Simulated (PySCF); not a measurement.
Run report: C3H5CuFO (charge +1), geometry relaxation

The run: geometry relaxation of C3H5CuFO, charge +1. Method and program: PBE0-D3(BJ)/def2-SVP geometry optimisation, gas phase (PySCF 2.14.0).

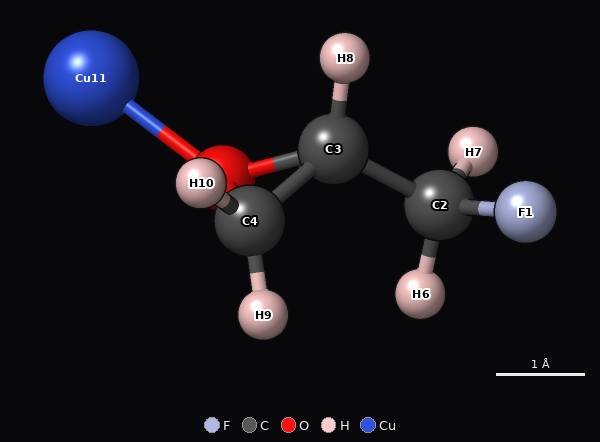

*The starting structure (ball-and-stick view, seen at a tilt; atoms are numbered from 1 in the order of the input). Sticks mark near contacts.*

Bond lengths as drawn: Cu–O 1.97 Å, C–C 1.47 to 1.52 Å, C–F 1.36 Å, C–H 1.08 to 1.10 Å and C–O 1.42 to 1.43 Å.

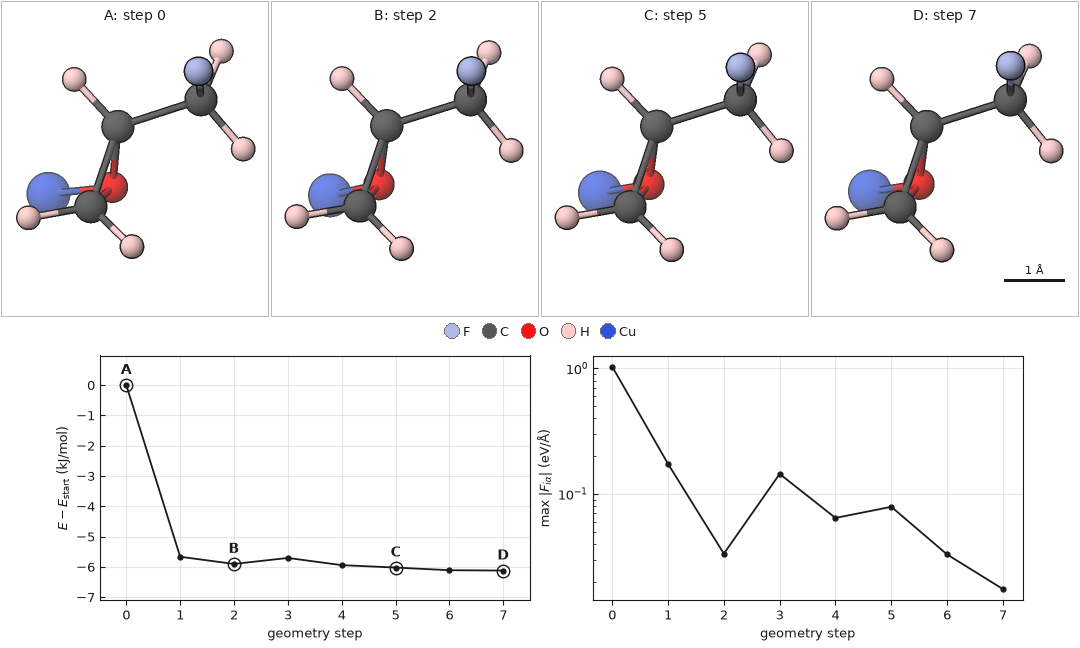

*Frames of the relaxation (ball-and-stick view, seen at a tilt) above the curves, on which the letters mark them (steps are counted from 0).*

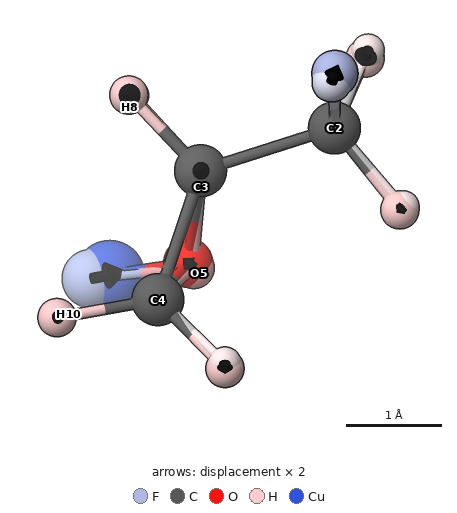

*Start (faint) and end (solid) with the displacements as black arrows, magnified 2 times (ball-and-stick view, seen at a tilt). The two geometries are laid on each other by the best rigid fit.*

Cu11 moves most after the best rigid fit: 0.21 Å. Largest moves by element: Cu 0.21 Å, H 0.15 Å, F 0.11 Å, C 0.09 Å, O 0.08 Å. Among the contacts that change: O5–Cu11 1.969 → 1.922 Å, C4–O5 1.427 → 1.448 Å, C3–O5 1.424 → 1.443 Å, C4–H10 1.082 → 1.095 Å. Among the angles that change: C4–O5–Cu11 129.2° → 137.1°, C3–O5–Cu11 131.0° → 138.1°, F1–C2–H6 107.8° → 110.5°. Over 7 geometry steps the energy falls by 6.12 kJ/mol. Largest force component: 1 eV/Å at the start, 0.018 eV/Å at the end. (Atoms are counted from 1 in the order of the input.)

The input that produced these results follows, with the program's output.

The input:
```
{"job": {"xc": "PBE0", "basis": "def2-SVP", "d3": "d3bj", "grid": 1, "kind": "geom"}, "charge": 1, "multiplicity": 1}
F      1.801506    -0.944939    -0.362408
C      1.233557     0.281183    -0.191963
C     -0.094143     0.083655     0.516131
C     -1.302832    -0.227357    -0.254043
O     -1.089140     1.076265     0.285929
H      1.096395     0.727700    -1.182427
H      1.925311     0.881996     0.407935
H     -0.020341    -0.280257     1.537186
H     -1.236630    -0.270113    -1.334935
H     -2.098505    -0.808066     0.193962
Cu    -2.206256     2.101097     1.542251
```

The first line tells a small driver script what to run in PySCF; the rest is the geometry in Å.

Command:
```bash
OMP_NUM_THREADS=1 python <driver script> task.json out
```

Output:
```
step   0  E = -1931.59891101  max force = 0.020096
step   1  E = -1931.60106761  max force = 0.003378
step   2  E = -1931.60115775  max force = 0.000651
step   3  E = -1931.60108243  max force = 0.002810
step   4  E = -1931.60117274  max force = 0.001255
step   5  E = -1931.60120323  max force = 0.001539
step   6  E = -1931.60123663  max force = 0.000641
step   7  E = -1931.60124092  max force = 0.000340
optimisation converged
```

Trajectory as extended XYZ (Å, eV, eV/Å), 8 frames, from step=0 to step=7:
```
11
Properties=species:S:1:pos:R:3:forces:R:3 step=0 energy=-52561.48360
F     1.8015   -0.9449   -0.3624   -0.1533  -0.1878   0.1192
C     1.2336    0.2812   -0.1920    0.0296  -0.4349   0.0520
C    -0.0941    0.0837    0.5161    0.4981  -0.4333  -0.6853
C    -1.3028   -0.2274   -0.2540    0.5358  -0.3297   0.0719
O    -1.0891    1.0763    0.2859   -0.4984   1.0334   0.4167
H     1.0964    0.7277   -1.1824   -0.1858   0.3423  -0.0915
H     1.9253    0.8820    0.4079   -0.0108   0.3368   0.1139
H    -0.0203   -0.2803    1.5372   -0.0560  -0.0994   0.3654
H    -1.2366   -0.2701   -1.3349   -0.0001   0.0447  -0.4034
H    -2.0985   -0.8081    0.1940   -0.3335  -0.1962   0.2497
Cu   -2.2063    2.1011    1.5422    0.1745  -0.0758  -0.2087
11
Properties=species:S:1:pos:R:3:forces:R:3 step=1 energy=-52561.54229
F     1.7688   -1.0186   -0.3430    0.0179   0.0111  -0.0090
C     1.2228    0.2141   -0.1817   -0.0525   0.0746  -0.0041
C    -0.0964    0.0319    0.5233    0.1007   0.0341   0.1535
C    -1.3157   -0.2511   -0.2202   -0.1737  -0.0319  -0.1309
O    -1.0670    1.0801    0.2921    0.1080  -0.1210  -0.0167
H     1.0539    0.6989   -1.1596    0.0324  -0.0522   0.0194
H     1.8985    0.8490    0.4170   -0.0027  -0.0385  -0.0188
H    -0.0440   -0.3098    1.5666   -0.0045   0.0247  -0.0698
H    -1.2805   -0.2981   -1.3141   -0.0092  -0.0157   0.0267
H    -2.1381   -0.7909    0.2633    0.0475   0.0403  -0.0078
Cu   -1.9902    2.4072    1.3090   -0.0638   0.0743   0.0576
11
Properties=species:S:1:pos:R:3:forces:R:3 step=2 energy=-52561.54474
F     1.7713   -1.0456   -0.3004   -0.0084   0.0100   0.0038
C     1.2273    0.1930   -0.1731    0.0097   0.0116   0.0184
C    -0.0985    0.0305    0.5224   -0.0231   0.0098   0.0077
C    -1.3219   -0.2275   -0.2317   -0.0271   0.0026   0.0162
O    -1.0498    1.0943    0.2931    0.0097  -0.0008   0.0149
H     1.0768    0.6526   -1.1641    0.0064  -0.0048  -0.0093
H     1.9005    0.8347    0.4200   -0.0024  -0.0045  -0.0106
H    -0.0570   -0.3192    1.5614    0.0027   0.0019  -0.0072
H    -1.2851   -0.2721   -1.3247    0.0010  -0.0016  -0.0052
H    -2.1514   -0.7543    0.2508    0.0028   0.0093  -0.0092
Cu   -2.0038    2.4305    1.3023    0.0286  -0.0335  -0.0196
11
Properties=species:S:1:pos:R:3:forces:R:3 step=3 energy=-52561.54269
F     1.7104   -1.1192   -0.3612   -0.0154   0.0082   0.0192
C     1.2004    0.1356   -0.2502    0.0188  -0.0400   0.0223
C    -0.0957    0.0254    0.5080   -0.1445  -0.0406  -0.1015
C    -1.3697   -0.1754   -0.1832    0.0888  -0.0056   0.0279
O    -1.0139    1.1270    0.3339    0.0703   0.0735   0.0514
H     1.0219    0.5648   -1.2492   -0.0119   0.0318  -0.0174
H     1.9127    0.7764    0.2948    0.0143   0.0248  -0.0032
H    -0.0182   -0.3345    1.5400    0.0262  -0.0145   0.0404
H    -1.3860   -0.2137   -1.2769   -0.0153   0.0133  -0.0087
H    -2.1956   -0.6713    0.3340   -0.0251  -0.0021   0.0254
Cu   -1.7578    2.5000    1.4677   -0.0062  -0.0488  -0.0559
11
Properties=species:S:1:pos:R:3:forces:R:3 step=4 energy=-52561.54515
F     1.7453   -1.0874   -0.3060   -0.0128   0.0033   0.0119
C     1.2182    0.1604   -0.1984    0.0111  -0.0229   0.0153
C    -0.1009    0.0281    0.5159   -0.0645  -0.0225  -0.0573
C    -1.3449   -0.1984   -0.2179    0.0478  -0.0045   0.0277
O    -1.0303    1.1132    0.3055    0.0290   0.0403   0.0159
H     1.0656    0.5998   -1.1977   -0.0064   0.0165  -0.0145
H     1.9060    0.8036    0.3751    0.0051   0.0160  -0.0024
H    -0.0503   -0.3258    1.5522    0.0085  -0.0094   0.0226
H    -1.3263   -0.2416   -1.3114   -0.0039   0.0072  -0.0078
H    -2.1781   -0.7065    0.2761   -0.0192  -0.0006   0.0095
Cu   -1.8952    2.4705    1.3626    0.0053  -0.0233  -0.0209
11
Properties=species:S:1:pos:R:3:forces:R:3 step=5 energy=-52561.54598
F     1.7269   -1.1404   -0.2523   -0.0059  -0.0081   0.0079
C     1.2184    0.1176   -0.1889   -0.0046  -0.0391   0.0001
C    -0.1107    0.0243    0.5137   -0.0156  -0.0421  -0.0685
C    -1.3589   -0.1604   -0.2257    0.0791  -0.0182   0.0273
O    -1.0000    1.1388    0.3006    0.0108   0.0356  -0.0387
H     1.0873    0.5292   -1.2029   -0.0111   0.0202  -0.0125
H     1.9087    0.7662    0.3746    0.0050   0.0286   0.0104
H    -0.0727   -0.3323    1.5493   -0.0061  -0.0147   0.0346
H    -1.3396   -0.2039   -1.3192    0.0046   0.0097  -0.0036
H    -2.2101   -0.6389    0.2662   -0.0332  -0.0097   0.0155
Cu   -1.8385    2.5151    1.3385   -0.0231   0.0380   0.0275
11
Properties=species:S:1:pos:R:3:forces:R:3 step=6 energy=-52561.54689
F     1.7014   -1.1981   -0.2087    0.0082  -0.0038  -0.0076
C     1.2126    0.0685   -0.1883   -0.0134  -0.0071   0.0002
C    -0.1206    0.0179    0.5097    0.0080  -0.0231  -0.0023
C    -1.3746   -0.1227   -0.2267    0.0145  -0.0031   0.0014
O    -0.9682    1.1646    0.2961   -0.0020   0.0330  -0.0150
H     1.0938    0.4529   -1.2149    0.0003   0.0015  -0.0036
H     1.9079    0.7258    0.3603    0.0016   0.0081   0.0041
H    -0.0937   -0.3387    1.5467   -0.0051  -0.0046   0.0087
H    -1.3593   -0.1664   -1.3205    0.0043  -0.0014   0.0051
H    -2.2436   -0.5679    0.2670   -0.0108  -0.0031   0.0051
Cu   -1.7469    2.5806    1.3356   -0.0056   0.0038   0.0039
11
Properties=species:S:1:pos:R:3:forces:R:3 step=7 energy=-52561.54700
F     1.7046   -1.1931   -0.2216    0.0040  -0.0008   0.0012
C     1.2124    0.0717   -0.1902   -0.0002   0.0094  -0.0110
C    -0.1185    0.0165    0.5115    0.0039   0.0016   0.0175
C    -1.3725   -0.1267   -0.2231   -0.0124   0.0046  -0.0062
O    -0.9676    1.1635    0.2956   -0.0024  -0.0010  -0.0053
H     1.0884    0.4633   -1.2140    0.0006  -0.0066   0.0080
H     1.9080    0.7286    0.3595   -0.0018  -0.0072   0.0001
H    -0.0906   -0.3375    1.5499    0.0001   0.0018  -0.0071
H    -1.3569   -0.1731   -1.3168   -0.0002  -0.0028   0.0044
H    -2.2421   -0.5709    0.2716    0.0084   0.0017  -0.0026
Cu   -1.7571    2.5751    1.3342   -0.0001  -0.0008   0.0010
```

Summary:

- outcome: converged
- total energy: −1931.601241 hartree
- point group: C1
- hardware: 1 CPU thread, shared host
- wall time: 45 s
- peak memory: 0.56 GiB

Hardware: one thread of Arm Neoverse V2. The machine was shared with other jobs.
